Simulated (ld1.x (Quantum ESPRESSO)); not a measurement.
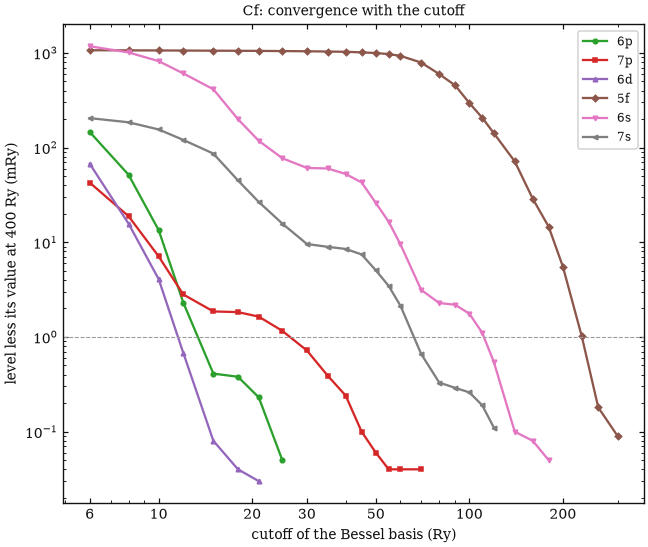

The pseudo-atom Hamiltonian at the reference potential is diagonalised in spherical Bessel functions (20 bohr box) up to the cutoff. Curves: distance of each valence level from its value at 400 Ry.

```json
{
 "Element": "californium (Cf)",
 "Generator": "ld1.x (Quantum ESPRESSO) 7.5",
 "Type": "norm-conserving Troullier–Martins (Kleinman–Bylander form)",
 "Functional": "LDA (PZ)",
 "Relativity": "scalar-relativistic",
 "Frozen core": "[Xe] 4f14 5d10",
 "Valence charge": "20",
 "Reference configuration": "5f10 6s2 6p6 6d0 7s0 7p0 (charge +2)",
 "Partial waves": "6p (bound): rc 2.85 bohr; 6d (bound, empty): rc 3.50 bohr; 5f (bound): rc 0.90 bohr; 6s (bound): rc 1.30 bohr",
 "Local potential": "the s channel",
 "Core correction": "a·sin(br)/r model core inside 0.55 bohr"
}
```

At which cutoff does each level come within 1 mRy for good?

Answer. 6p: 15 Ry; 7p: 30 Ry; 6d: 12 Ry; 5f: 260 Ry; 6s: 120 Ry; 7s: 70 Ry.

Which occupied shell is the hardest?

Answer. 5f: its level needs 260 Ry to come within 1 mRy, against 120 Ry for 6s.

What cutoffs are needed for 10 mRy and 1 mRy in the sum of levels?

Answer. 260 Ry and 300 Ry, on the ladder of cutoffs that was run.

The calculation behind this took 3.6 s (wall time) on one thread (processor not recorded).
